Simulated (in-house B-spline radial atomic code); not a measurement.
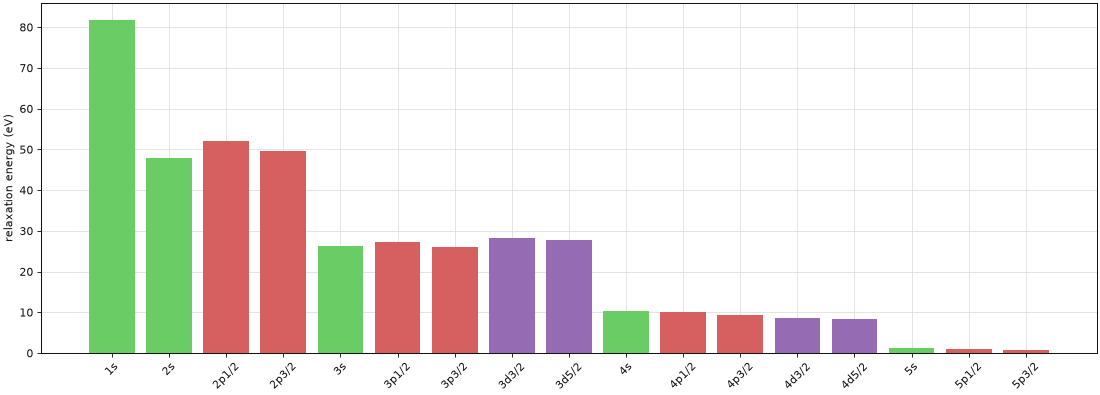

The Er³⁺ ion; electrons: [Xe] 4f11 (open shells shared over both j by 2j + 1). Computed with an in-house B-spline radial code: Dirac-Hartree-Fock, average of configuration, Fermi nucleus, basis-set limit. One electron is taken from each of the shells shown in turn, and the ion is relaxed; bars are coloured by l. The plot shows the relaxation energy, Koopmans' value −ε less the difference of self-consistent energies.

Question: Which hole relaxes most, and what are the binding energies?

Answer: Among the shells shown the largest bar is that of 1s. 1s: −ε = 57.86 keV, relaxed 57.78 keV, relaxation 81.8 eV; 2s: −ε = 9874 eV, relaxed 9826 eV, relaxation 47.9 eV; 2p1/2: −ε = 9384 eV, relaxed 9332 eV, relaxation 52.1 eV; 2p3/2: −ε = 8465 eV, relaxed 8415 eV, relaxation 49.6 eV; 3s: −ε = 2294 eV, relaxed 2267 eV, relaxation 26.3 eV; 3p1/2: −ε = 2079 eV, relaxed 2052 eV, relaxation 27.2 eV; 3p3/2: −ε = 1882 eV, relaxed 1856 eV, relaxation 26.0 eV; 3d3/2: −ε = 1520 eV, relaxed 1492 eV, relaxation 28.3 eV.

Run times: 18 timed runs behind this needed 1.3 to 1.5 s of wall time each (median 1.3 s), on one thread (processor not recorded).
